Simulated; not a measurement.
**Run report: SnNH₅Cl₂O₂, geometry relaxation**

SnNH₅Cl₂O₂, computed with RKS PBE/def2-SVP.

The input holds or restrains some coordinates. It belongs to a series of runs on one base structure; here: pulled along the bonds that form and break, towards end A. Figures and captions count atoms from 1; the log counts them from 0 in places.

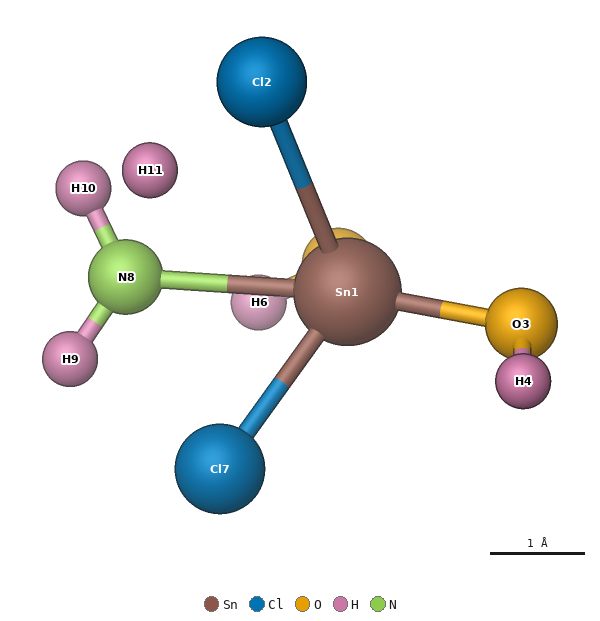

The input geometry (ball-and-stick view, seen at a tilt; atoms are numbered from 1 in the order of the input). Sticks mark near contacts.

## Input
```yaml
crystal:
  periodic: [false, false, false]
  atoms:
    - { symbol: Sn, position_ang: [0.0, 0.0, 0.0] }
    - { symbol: Cl, position_ang: [0.0, 0.0, 2.76] }
    - { symbol: O, position_ang: [1.8483, 0.0, -0.6527] }
    - { symbol: H, position_ang: [2.1646, -0.9521, -0.7693] }
    - { symbol: O, position_ang: [-0.9232, 1.5994, -0.6527] }
    - { symbol: H, position_ang: [-1.881, 1.3686, -0.8751] }
    - { symbol: Cl, position_ang: [-1.1351, -1.9666, -0.8025] }
    - { symbol: "N", position_ang: [-2.241, -0.4065, 0.7568] }
    - { symbol: H, position_ang: [-2.8585, -1.0952, 0.2391] }
    - { symbol: H, position_ang: [-2.6133, 0.1027, 1.6087] }
    - { symbol: H, position_ang: [-1.5374, -0.2788, 1.9842] }
basis:
  gaussian: { orbitals: def2-SVP }
hamiltonian:
  xc: pbe
relax:
  f_tol: 0.15
  max_steps: 25
  restrain:
    - { distance: [0, 7], at: 3.3, k: 30.0 }
    - { distance: [10, 1], at: 2.57, k: 30.0 }
    - { distance: [0, 1], at: 2.41, k: 30.0 }
    - { distance: [10, 7], at: 1.06, k: 30.0 }
output:
  orbitals: {}
```

Run on 4 threads of Arm Neoverse V1, 24 GiB of memory available, shared host.

Run as:
```bash
dft run input.yaml --threads 4 --pin off --max-ram 5120MiB --backend cpu --events-out ev --progress --plain --runs-dir out
```

## What the program printed
```
The last accepted step is kept in [file] (removed where the run ends without a failure and the disk answers)
Engine: dft, aarch64-unknown-linux-gnu
Functional definition: PBE
  parameter kappa = 0.804
  parameter beta = 0.06672455060314922
  exchange = pbe_x(kappa = kappa, mu = beta*pi^2/3)
  correlation = pbe_c(beta = beta)
1429 factors; their error is unknown
mean field evaluation 1: about -36493.5832 eV, gradient 9.8e1 eV
mean field evaluation 2: about -36334.9831 eV, gradient 2.5e2 eV
mean field evaluation 4: about -36508.4062 eV, gradient 4.5e1 eV
mean field evaluation 8: about -36512.7937 eV, gradient 1.6e0 eV
mean field evaluation 16: about -36512.7489 eV, gradient 1.6e-2 eV
mean field -36512.74887929 eV, -1341.8187720837 hartree, gradient 4.6e-5 eV, S^2 0.000000; 0 other end points of the search recorded, 0 dependent functions left out
the calculation of the forces begins
reference -36512.74891915 eV, -1341.8187735487 hartree; 42, 42 occupied and 87, 87 virtual orbitals, 1429 factors
relax step   1: F+E_penalty+E_count = -36512.74887929 eV  Δ(F+E_penalty+E_count) = +0.000e0 eV  max|allowed force component| = 3.662e0 eV/Å  E_restraint = 26.15907321 eV  max|allowed force component, restraints' pulls added| = 2.653e1 eV/Å  Δτ_max = 0.0000 Å  (32 SCF iters, accepted)
  distance Sn 0 - N 7 = 2.4000 Å
  distance H 10 - Cl 1 = 1.7445 Å
  distance Sn 0 - Cl 1 = 2.7600 Å
  distance H 10 - N 7 = 1.4205 Å
these checks for a lower state are left out or cut short: starts, cluster_reference, orbital_swaps, neighbouring_geometries, increment
1429 factors; their error is unknown
mean field -36513.03856433 eV, -1341.8294178127 hartree, gradient 8.1e-6 eV, S^2 0.000000; 0 other end points of the search recorded, 0 dependent functions left out
[... from here on the field's lines of each further geometry are left out, up to the last ...]
relax step   2: F+E_penalty+E_count = -36513.03856433 eV  Δ(F+E_penalty+E_count) = -2.897e-1 eV  max|allowed force component| = 5.538e0 eV/Å  E_restraint = 11.35908563 eV  max|allowed force component, restraints' pulls added| = 1.603e1 eV/Å  Δτ_max = 0.1987 Å  (39 SCF iters, accepted)
relax step   3: F+E_penalty+E_count = -36513.77845812 eV  Δ(F+E_penalty+E_count) = -7.399e-1 eV  max|allowed force component| = 6.321e0 eV/Å  E_restraint = 3.49535196 eV  max|allowed force component, restraints' pulls added| = 8.082e0 eV/Å  Δτ_max = 0.1947 Å  (39 SCF iters, accepted)
relax step   4: F+E_penalty+E_count = -36515.02337798 eV  Δ(F+E_penalty+E_count) = -1.245e0 eV  max|allowed force component| = 4.505e0 eV/Å  E_restraint = 0.54810103 eV  max|allowed force component, restraints' pulls added| = 3.183e0 eV/Å  Δτ_max = 0.1992 Å  (38 SCF iters, accepted)
relax step   5: F+E_penalty+E_count = -36516.01810711 eV  Δ(F+E_penalty+E_count) = -9.947e-1 eV  max|allowed force component| = 2.001e0 eV/Å  E_restraint = 0.03769735 eV  max|allowed force component, restraints' pulls added| = 1.799e0 eV/Å  Δτ_max = 0.1972 Å  (36 SCF iters, accepted)
relax step   6: F+E_penalty+E_count = -36516.28226336 eV  Δ(F+E_penalty+E_count) = -2.642e-1 eV  max|allowed force component| = 9.486e-1 eV/Å  E_restraint = 0.01685991 eV  max|allowed force component, restraints' pulls added| = 9.655e-1 eV/Å  Δτ_max = 0.2000 Å  (37 SCF iters, accepted)
relax step   7: F+E_penalty+E_count = -36516.43261205 eV  Δ(F+E_penalty+E_count) = -1.503e-1 eV  max|allowed force component| = 5.705e-1 eV/Å  E_restraint = 0.00851047 eV  max|allowed force component, restraints' pulls added| = 3.779e-1 eV/Å  Δτ_max = 0.1997 Å  (31 SCF iters, accepted)
relax step   8: F+E_penalty+E_count = -36516.46466251 eV  Δ(F+E_penalty+E_count) = -3.205e-2 eV  max|allowed force component| = 4.584e-1 eV/Å  E_restraint = 0.00871950 eV  max|allowed force component, restraints' pulls added| = 1.793e-1 eV/Å  Δτ_max = 0.2000 Å  (31 SCF iters, accepted)
relax step   9: F+E_penalty+E_count = -36516.45105337 eV  Δ(F+E_penalty+E_count) = +1.361e-2 eV  max|allowed force component| = 7.883e-1 eV/Å  E_restraint = 0.00300120 eV  max|allowed force component, restraints' pulls added| = 6.295e-1 eV/Å  Δτ_max = 0.1810 Å  (31 SCF iters, rejected (line search))
the calculation of the forces begins
reference -36516.47168796 eV, -1341.9555827789 hartree; 42, 42 occupied and 87, 87 virtual orbitals, 1429 factors
relax step  10: F+E_penalty+E_count = -36516.47164683 eV  Δ(F+E_penalty+E_count) = -6.984e-3 eV  max|allowed force component| = 5.110e-1 eV/Å  E_restraint = 0.00752348 eV  max|allowed force component, restraints' pulls added| = 7.990e-2 eV/Å  Δτ_max = 0.0905 Å  (31 SCF iters, accepted)
  distance Sn 0 - N 7 = 3.3024 Å
  distance H 10 - Cl 1 = 2.5704 Å
  distance Sn 0 - Cl 1 = 2.4008 Å
  distance H 10 - N 7 = 1.0397 Å
1429 factors; their error is unknown
mean field evaluation 96: about -36515.3218 eV, gradient 2.2e1 eV
```

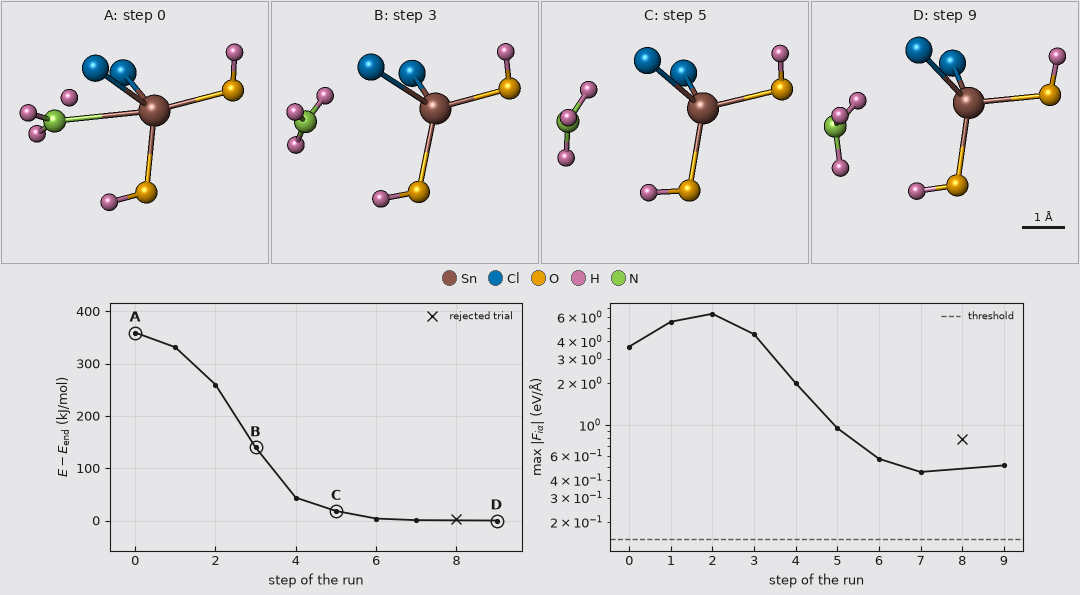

Frames of the restrained relaxation (ball-and-stick view, seen at a tilt) above the curves, on which the letters mark them (the first geometry is step 0 here and step 1 in the log).

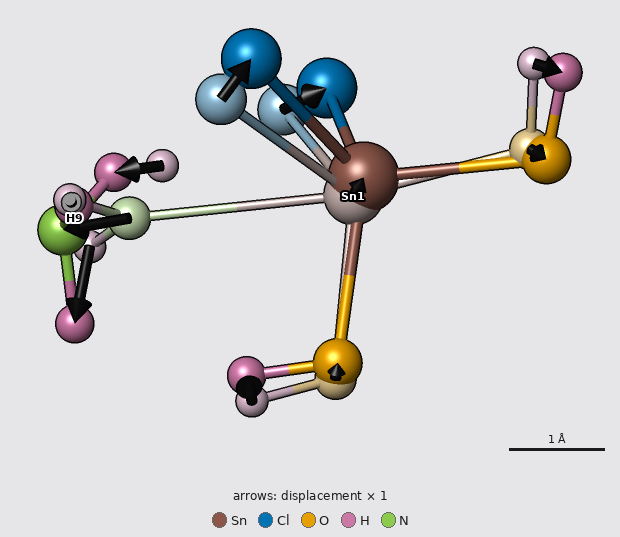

Start (faint) and end (solid) with the displacements as black arrows, at true length (ball-and-stick view, seen at a tilt). The two geometries are laid on each other by the best rigid fit. The largest move after the best rigid fit is that of H10, 0.89 Å. Largest moves by element: H 0.89 Å, N 0.82 Å, Cl 0.64 Å, O 0.23 Å, Sn 0.22 Å. Among the contacts that change: Sn1–N8 2.400 → 3.302 Å, N8–H11 1.421 → 1.040 Å, Sn1–Cl2 2.760 → 2.401 Å, N8–H10 1.060 → 1.023 Å. New bonds form: N8–H11 (1.42 → 1.04 Å). Bonds break: Sn1–N8 (2.40 → 3.30 Å). Among the angles that change: O3–Sn1–O5 109.5° → 102.7°, O5–Sn1–Cl7 109.5° → 114.9°, H9–N8–H10 120.0° → 114.7°. After 9 geometry steps the energy has fallen by 359.2 kJ/mol. Largest force component: 3.7 eV/Å at the start, 0.51 eV/Å at the end. The line search rejected the trial step at point 8 (counted from 0) and went back. (Atoms are counted from 1 in the order of the input.)

```
mean field -36516.47164683 eV, -1341.9555812674 hartree, gradient 1.5e-5 eV, S^2 0.000000; 1 other end points of the search recorded, 0 dependent functions left out
the calculation of the forces begins
reference -36516.47168796 eV, -1341.9555827789 hartree; 42, 42 occupied and 87, 87 virtual orbitals, 1429 factors
Total energy: -36516.47168796 eV, -1341.9555827789 hartree
Atom 0 at     0.157217    -0.135403    -0.018926 Å, force     0.084893     0.007211     0.246211 eV/Å
Atom 1 at     0.458556    -0.240730     2.360592 Å, force    -0.032258    -0.011193    -0.261031 eV/Å
Atom 2 at     1.944472     0.144697    -0.837289 Å, force     0.015519    -0.022104    -0.019102 eV/Å
Atom 3 at     2.422399    -0.709767    -0.856288 Å, force    -0.011803     0.032296     0.005873 eV/Å
Atom 4 at    -0.864550     1.447011    -0.645945 Å, force    -0.017808    -0.014797     0.003411 eV/Å
Atom 5 at    -1.782349     1.309014    -0.329341 Å, force     0.021504     0.005913     0.003523 eV/Å
Atom 6 at    -0.661909    -2.226149    -0.795679 Å, force    -0.006862    -0.002398     0.016080 eV/Å
Atom 7 at    -2.872423    -0.380144     1.272161 Å, force     0.442470    -0.007394     0.386679 eV/Å
Atom 8 at    -2.802610    -0.945926     0.423023 Å, force     0.010904     0.020290     0.034774 eV/Å
Atom 9 at    -3.115689     0.600646     1.113252 Å, force     0.004411    -0.079896     0.000515 eV/Å
Atom 10 at    -2.059716    -0.491749     1.910940 Å, force    -0.510970     0.072071    -0.416935 eV/Å
Dipole moment:    -0.133471    -0.111043    -0.021847 e Å
```

## Trajectory as extended XYZ (Å, eV, eV/Å), 10 frames, from step=1 to step=10
```
11
Properties=species:S:1:pos:R:3:forces:R:3 step=1 energy=-36512.74888
Sn    0.0000    0.0000    0.0000   -2.8471  -0.7680   0.9439
Cl    0.0000    0.0000    2.7600   -0.2491   0.1076  -1.2423
O     1.8483    0.0000   -0.6527    1.0858  -1.1176  -0.1548
H     2.1646   -0.9521   -0.7693   -0.4582   1.1838   0.2111
O    -0.9232    1.5994   -0.6527   -0.4168   1.1207  -1.0315
H    -1.8810    1.3686   -0.8751    1.3258  -0.1111   0.7505
Cl   -1.1351   -1.9666   -0.8025    1.8914  -1.7524  -1.8725
N    -2.2410   -0.4065    0.7568    0.5185   2.3858   3.6624
H    -2.8585   -1.0952    0.2391    0.6702   0.3784   1.8126
H    -2.6133    0.1027    1.6087   -2.1742   0.8475  -1.5984
H    -1.5374   -0.2788    1.9842    0.6536  -2.2747  -1.4811
11
Properties=species:S:1:pos:R:3:forces:R:3 step=2 energy=-36513.03856
Sn    0.1338    0.0307    0.0389   -5.5385  -0.3627   1.5637
Cl    0.1442    0.0278    2.7186    0.0941   0.0817  -1.5218
O     1.8807   -0.0020   -0.6604    2.6871  -0.6993  -0.8875
H     2.1632   -0.9487   -0.7684   -0.0546   0.6384   0.0398
O    -0.9148    1.6045   -0.6594    0.2295   0.2613  -0.4613
H    -1.8680    1.3644   -0.8659    1.1804  -0.3003   0.6994
Cl   -1.1078   -1.9771   -0.8188    1.7642  -0.4143  -0.8199
N    -2.3749   -0.4181    0.8552    3.3574   2.0661   2.4265
H    -2.8733   -1.1031    0.2611    0.1353  -0.2947   1.6429
H    -2.6703    0.1297    1.6254   -4.4792   2.4202  -0.0051
H    -1.6894   -0.3366    1.8701    0.6244  -3.3964  -2.6767
11
Properties=species:S:1:pos:R:3:forces:R:3 step=3 energy=-36513.77846
Sn    0.2360    0.0661    0.0903   -6.3209  -0.1544   1.3978
Cl    0.2870    0.0617    2.6511    0.1826   0.0473  -1.3964
O     1.9325   -0.0057   -0.6797    2.9057  -0.0945  -1.1234
H     2.1704   -0.9493   -0.7713    0.2554  -0.0710  -0.1202
O    -0.9021    1.6020   -0.6603    0.7417  -0.0486  -0.0841
H    -1.8498    1.3560   -0.8538    0.9576  -0.4587   0.6489
Cl   -1.0787   -1.9680   -0.8202    1.6508   0.2154  -0.2376
N    -2.4947   -0.4266    0.9435    3.0156   1.0498   0.8489
H    -2.8787   -1.1150    0.2860   -0.0471  -0.1044   1.2724
H    -2.7740    0.1869    1.6391   -4.7786   3.0107   0.4464
H    -1.8245   -0.4366    1.7718    1.4374  -3.3916  -1.6527
11
Properties=species:S:1:pos:R:3:forces:R:3 step=4 energy=-36515.02338
Sn    0.2838    0.1038    0.1054   -4.5053  -0.4169   0.2814
Cl    0.3982    0.1042    2.5512    0.1268   0.0213  -0.7818
O     2.0087   -0.0075   -0.7090    1.5525   0.1865  -0.5592
H     2.1939   -0.9606   -0.7837    0.2692  -0.2881  -0.1516
O    -0.8627    1.6077   -0.6615    0.6044  -0.0786   0.0382
H    -1.8050    1.3314   -0.8206    0.7714  -0.3750   0.5269
Cl   -1.0032   -1.9427   -0.8177    1.3593   0.5464   0.1346
N    -2.6420   -0.4548    1.0380    2.4034   1.4383   1.9578
H    -2.9140   -1.1134    0.3120   -0.3725   0.1204   0.5355
H    -2.9487    0.2820    1.6496   -2.6913   0.8820  -0.9119
H    -1.8856   -0.5786    1.7327    0.4820  -2.0361  -1.0700
11
Properties=species:S:1:pos:R:3:forces:R:3 step=5 energy=-36516.01811
Sn    0.2478    0.1024    0.0447   -1.7260  -0.4000   0.2427
Cl    0.4338    0.1294    2.4486    0.0581  -0.0274  -0.4361
O     2.0527   -0.0075   -0.7187    0.4386   0.0575  -0.1365
H     2.2216   -0.9681   -0.8013    0.1655  -0.0497  -0.0970
O    -0.8107    1.6379   -0.6775   -0.0953  -0.1633  -0.0544
H    -1.7377    1.2894   -0.7612    0.5144   0.0959   0.2374
Cl   -0.8895   -1.9057   -0.8014    0.6919   0.2248   0.0535
N    -2.7444   -0.4845    1.1740    2.0014   0.3070   1.4388
H    -2.9358   -1.0590    0.3402   -0.3086   0.7509   0.5774
H    -3.1225    0.3672    1.6115   -0.6602  -0.5188  -1.0323
H    -1.8920   -0.7300    1.7377   -1.0800  -0.2769  -0.7934
11
Properties=species:S:1:pos:R:3:forces:R:3 step=6 energy=-36516.28226
Sn    0.2177    0.0378    0.0161   -0.8962  -0.3133   0.3812
Cl    0.4097    0.0403    2.4134    0.0727  -0.0182  -0.3395
O     2.0540    0.0463   -0.7123    0.1809   0.0010  -0.1016
H     2.2719   -0.8970   -0.8667    0.1035   0.0392  -0.0564
O    -0.8465    1.5744   -0.6799   -0.2707  -0.2092  -0.0073
H    -1.7815    1.2432   -0.6306    0.4678   0.2025   0.0822
Cl   -0.7953   -2.0084   -0.7860    0.3819   0.1509   0.0336
N    -2.7809   -0.4629    1.2301    0.9486   0.1618   0.9355
H    -2.8775   -0.9394    0.3240   -0.1052   0.5499   0.3949
H    -3.0757    0.4990    1.4685   -0.0595  -0.6687  -0.6948
H    -1.9723   -0.7617    1.8198   -0.8240   0.1041  -0.6278
11
Properties=species:S:1:pos:R:3:forces:R:3 step=7 energy=-36516.43261
Sn    0.1809   -0.0727   -0.0013    0.0178   0.0376   0.2507
Cl    0.4433   -0.0832    2.3854   -0.0316  -0.0578  -0.2811
O     2.0136    0.1016   -0.7532    0.0290  -0.1502  -0.0506
H     2.3622   -0.8095   -0.8812   -0.0576   0.2129   0.0100
O    -0.8892    1.4746   -0.6554   -0.3079  -0.2079   0.0722
H    -1.8217    1.2089   -0.4509    0.3779   0.1792  -0.0281
Cl   -0.6553   -2.1485   -0.8119    0.0245  -0.0078   0.0571
N    -2.8439   -0.4058    1.2645    0.5148  -0.1275   0.5254
H    -2.8610   -0.8279    0.3377   -0.0278  -0.0075  -0.0560
H    -3.0986    0.5805    1.3324    0.0314  -0.0295  -0.1316
H    -2.0068   -0.6467    1.8304   -0.5705   0.1584  -0.3681
11
Properties=species:S:1:pos:R:3:forces:R:3 step=8 energy=-36516.46466
Sn    0.1586   -0.1123   -0.0154    0.0349  -0.0169   0.3276
Cl    0.4298   -0.1908    2.3677    0.0007  -0.0204  -0.2502
O     1.9621    0.1421   -0.8040    0.0389  -0.0461  -0.0380
H     2.3961   -0.7335   -0.8755   -0.0122   0.0601   0.0052
O    -0.8555    1.4661   -0.6596    0.0048   0.0311  -0.0287
H    -1.7849    1.3102   -0.3939   -0.0257   0.0150   0.0081
Cl   -0.6704   -2.1937   -0.7989    0.0044  -0.0526  -0.0079
N    -2.8654   -0.3929    1.2817    0.3540  -0.0255   0.3085
H    -2.8330   -0.9512    0.4242    0.0247   0.0762   0.0801
H    -3.0403    0.6072    1.1430    0.0339  -0.1793   0.0230
H    -2.0737   -0.5797    1.9272   -0.4584   0.1585  -0.4277
11
Properties=species:S:1:pos:R:3:forces:R:3 step=9 energy=-36516.45105 accepted=F
Sn    0.1694   -0.1420    0.0160    0.1309   0.0847   0.1680
Cl    0.4744   -0.2352    2.3987   -0.0544  -0.0088  -0.3244
O     1.9377    0.1428   -0.8434    0.0250  -0.0585   0.0310
H     2.3990   -0.7186   -0.9090   -0.0019   0.0375   0.0080
O    -0.8430    1.4331   -0.6409   -0.0397   0.0088   0.0235
H    -1.7636    1.3140   -0.3250    0.0038  -0.0133   0.0433
Cl   -0.6517   -2.2299   -0.7602   -0.0173  -0.0393   0.0282
N    -2.8768   -0.3930    1.2569    0.5401   0.3768   0.3486
H    -2.7714   -0.9157    0.3787   -0.0777   0.1435   0.1661
H    -3.2191    0.5812    1.1538    0.2794  -0.6295  -0.0086
H    -2.0314   -0.4652    1.8708   -0.7883   0.0983  -0.4838
11
Properties=species:S:1:pos:R:3:forces:R:3 step=10 energy=-36516.47165
Sn    0.1572   -0.1354   -0.0189    0.0849   0.0072   0.2462
Cl    0.4586   -0.2407    2.3606   -0.0323  -0.0112  -0.2610
O     1.9445    0.1447   -0.8373    0.0155  -0.0221  -0.0191
H     2.4224   -0.7098   -0.8563   -0.0118   0.0323   0.0059
O    -0.8646    1.4470   -0.6459   -0.0178  -0.0148   0.0034
H    -1.7823    1.3090   -0.3293    0.0215   0.0059   0.0035
Cl   -0.6619   -2.2261   -0.7957   -0.0069  -0.0024   0.0161
N    -2.8724   -0.3801    1.2722    0.4425  -0.0074   0.3867
H    -2.8026   -0.9459    0.4230    0.0109   0.0203   0.0348
H    -3.1157    0.6006    1.1133    0.0044  -0.0799   0.0005
H    -2.0597   -0.4917    1.9109   -0.5110   0.0721  -0.4169
```

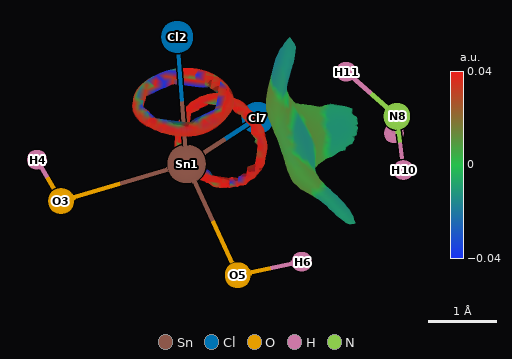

Non-covalent interaction (NCI) plot: the surface where the reduced density gradient is 0.5, for densities under 0.05 a.u., coloured by sign(λ₂)ρ; seen at a tilt.

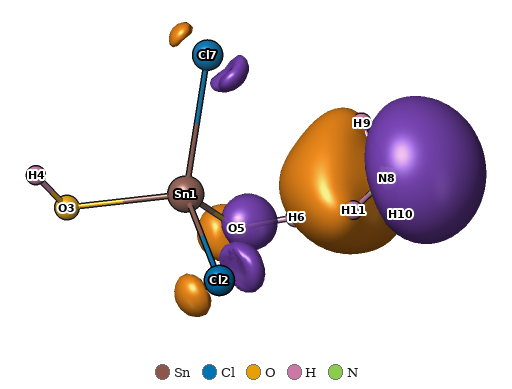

The HOMO at ±0.1 Å⁻³ᐟ² (orange and purple are the two phases), seen from the side. Its energy is −6.29 eV.

## Key numbers

- outcome: converged under the restraints of the input
- total energy: −36516.4717 eV
- mean-field energy: −36516.4717 eV
- largest force (length of the vector) at the end, held atoms and coordinates included: 0.663 eV/Å
- wall time: 21 s (CPU time 77 s)
- peak memory: 0.2 GiB
